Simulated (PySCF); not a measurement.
**Run report: C₂H₈O₂SSi₂, NMR shielding calculation**

- system: C₂H₈O₂SSi₂, SMILES CC(=O)[SiH2]O[SiH2]S
- method: GIAO mPW1PW91/pcSseg-1 NMR shielding, non-relativistic, IEF-PCM acetone (PySCF 2.14.0)

The geometry comes from this level: GFN2-xTB. Figures and captions count atoms from 1; the log counts them from 0 in places.

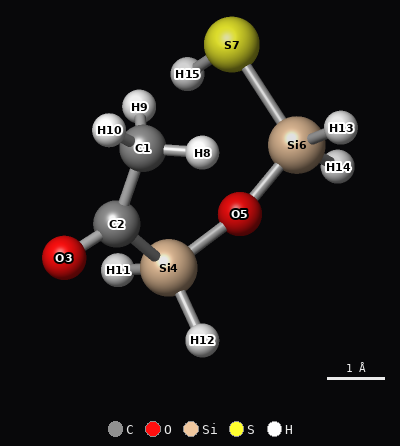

**Figure 1.** The structure as given in the input (ball-and-stick view, seen at an oblique angle; atoms are numbered from 1 in the order of the input).

Input file:
```
{"job": {"xc": "mPW1PW91", "basis": "pcSseg-1", "solvent": "acetone", "kind": "nmr", "pop": false}, "charge": 0, "multiplicity": 1}
C     -1.616276     0.329691     0.958223
C     -1.901565     0.164568    -0.509525
O     -2.999275     0.365664    -0.980760
Si    -0.466729    -0.382141    -1.674589
O      0.864487    -0.678776    -0.784814
Si     2.069541    -0.670810     0.288789
S      2.224947     1.286803     1.157389
H     -1.245343    -0.613584     1.355406
H     -0.829364     1.070793     1.090463
H     -2.509006     0.636102     1.499104
H     -0.134457     0.708153    -2.587387
H     -0.779023    -1.647152    -2.326206
H      1.724266    -1.541762     1.395681
H      3.280027    -0.972961    -0.454977
H      2.313356     1.953400     0.015181
```

The first line tells a small driver script what to run in PySCF; the rest is the geometry in Å.

Hardware: 1 CPU thread, shared host.

Launched with:
```bash
OMP_NUM_THREADS=1 python <driver script> task.json out
```

Log:
```
coarse grid: 14176 points
cycle   1  E = -1208.4087856499  dE =  7.989e-01  |g| = 1.051e+00  |ddm| = 3.585e+00
cycle   2  E = -1207.9632996341  dE =  4.455e-01  |g| = 1.858e+00  |ddm| = 2.045e+00
cycle   3  E = -1208.6037900097  dE = -6.405e-01  |g| = 1.885e-01  |ddm| = 1.464e+00
cycle   4  E = -1208.6102190557  dE = -6.429e-03  |g| = 8.773e-02  |ddm| = 1.835e-01
cycle   5  E = -1208.6114580822  dE = -1.239e-03  |g| = 2.988e-02  |ddm| = 7.287e-02
cycle   6  E = -1208.6116385853  dE = -1.805e-04  |g| = 3.596e-03  |ddm| = 2.691e-02
cycle   7  E = -1208.6116408169  dE = -2.232e-06  |g| = 9.181e-04  |ddm| = 3.203e-03
final grid: 123408 points
cycle   8  E = -1208.6734343490  dE = -1.831e-05  |g| = 8.997e-03  |ddm| = 2.285e-02
cycle   9  E = -1208.6734064503  dE =  2.790e-05  |g| = 1.529e-02  |ddm| = 1.591e-02
cycle  10  E = -1208.6734490883  dE = -4.264e-05  |g| = 1.782e-03  |ddm| = 9.794e-03
cycle  11  E = -1208.6734496836  dE = -5.953e-07  |g| = 2.687e-04  |ddm| = 1.306e-03
cycle  12  E = -1208.6734496929  dE = -9.245e-09  |g| = 1.346e-04  |ddm| = 2.768e-04
cycle  13  E = -1208.6734496963  dE = -3.422e-09  |g| = 2.045e-05  |ddm| = 1.236e-04
cycle  14  E = -1208.6734496964  dE = -9.322e-11  |g| = 4.744e-06  |ddm| = 2.127e-05
```

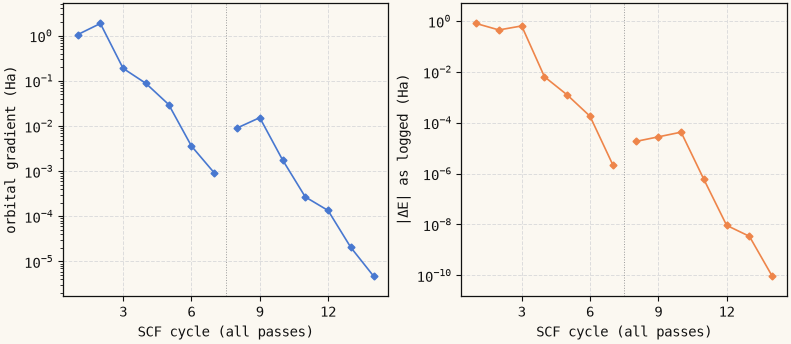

**Figure 2.** Convergence of the self-consistent field: orbital gradient and size of the energy change against the SCF cycle. The dotted line marks the change from a coarse to the final integration grid. The first 7 cycles use a coarse grid, the final grid takes over at cycle 8, and the field converges after 14 cycles in all.

```
converged SCF energy = -1208.6734496964

GIAO shielding tensors (ppm)
atom      isotropic    diamagn.    paramagn.     s11        s22        s33       span
  0 C      142.437     252.576    -110.138    106.693    137.260    183.359     76.666
  1 C      -69.491     256.376    -325.867   -187.883   -114.768     94.177    282.060
  2 O     -457.633     399.004    -856.637  -1277.206   -463.788    368.095   1645.301
  3 Si     405.485     881.060    -475.575    355.658    387.272    473.526    117.869
  4 O      292.105     400.701    -108.596    239.116    293.172    344.027    104.911
  5 Si     371.718     879.918    -508.201    329.171    367.129    418.854     89.684
  6 S      699.764    1059.828    -360.064    581.423    699.537    818.332    236.910
  7 H       28.649      32.343      -3.694     25.494     29.617     30.837      5.343
  8 H       28.105      33.024      -4.919     23.407     28.367     32.540      9.133
  9 H       29.394      29.710      -0.316     26.634     27.633     33.914      7.280
 10 H       26.990      29.934      -2.944     23.056     25.994     31.921      8.865
 11 H       27.057      29.054      -1.997     23.011     25.735     32.426      9.415
 12 H       26.227      29.745      -3.519     22.677     24.371     31.631      8.953
 13 H       26.024      27.841      -1.816     21.486     24.856     31.731     10.245
 14 H       30.121      31.676      -1.556     22.954     26.473     40.935     17.980
```

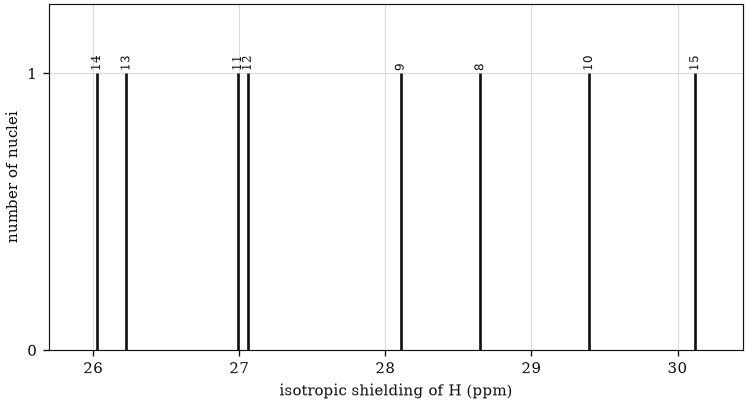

**Figure 3.** Isotropic shieldings of the hydrogen nuclei in this fixed geometry, labelled by atom number; shielding grows to the right, so chemical shift grows to the left. The least shielded is H14 (26.0 ppm), the most shielded H15 (30.1 ppm).

Key numbers:

```tsv
quantity	value
outcome	converged
total energy	−1208.673450 hartree
HOMO	−6.93 eV
LUMO	−1.12 eV
dipole moment	2.98 D
isotropic shielding, C	−69.5 to 142.4 ppm
isotropic shielding, O	−457.6 to 292.1 ppm
isotropic shielding, Si	371.7 to 405.5 ppm
isotropic shielding, S	699.8 ppm
isotropic shielding, H	26.0 to 30.1 ppm
wall time	23 s
peak memory	1 GiB
```

Hardware: one thread of Intel Xeon Platinum 8581C. The machine was shared with other jobs.
